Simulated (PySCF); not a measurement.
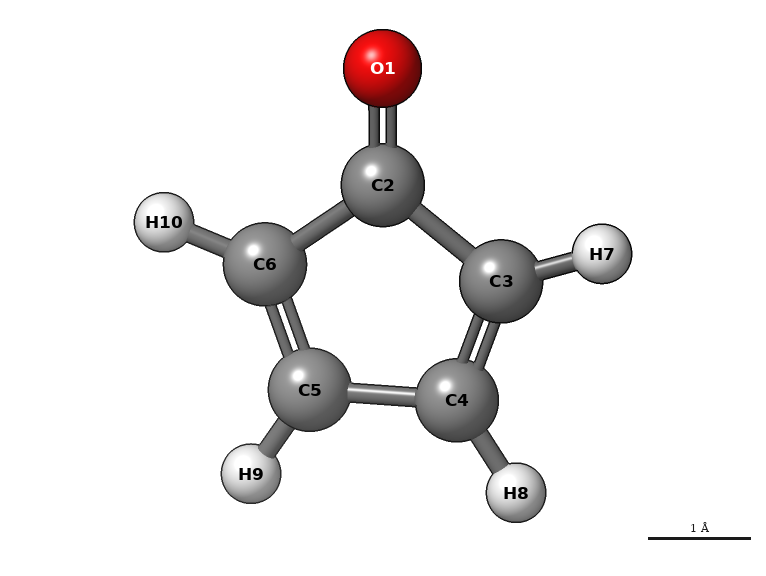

Computed geometry: PBE0-D3(BJ)/def2-SVP optimisation. No frequency run is at hand to confirm it as a minimum.

What are the angles O1–C2–C3, C3–C2–C6, C3–C4–C5, C5–C4–H8, C3–C4–H8, C2–C3–C4, C2–C3–H7, C4–C3–H7?

| angle | degrees |
| --- | --- |
| O1–C2–C3 | 127.0 |
| C3–C2–C6 | 105.9 |
| C3–C4–C5 | 109.8 |
| C5–C4–H8 | 123.4 |
| C3–C4–H8 | 126.7 |
| C2–C3–C4 | 107.2 |
| C2–C3–H7 | 123.7 |
| C4–C3–H7 | 129.1 |

Cost: the PBE0-D3(BJ)/def2-SVP geometry optimisation behind this (10 atoms in its input) took 40 s of wall time on one thread of Intel Xeon Platinum 8488C, with a peak memory of 0.42 GiB. The host was shared with other jobs.
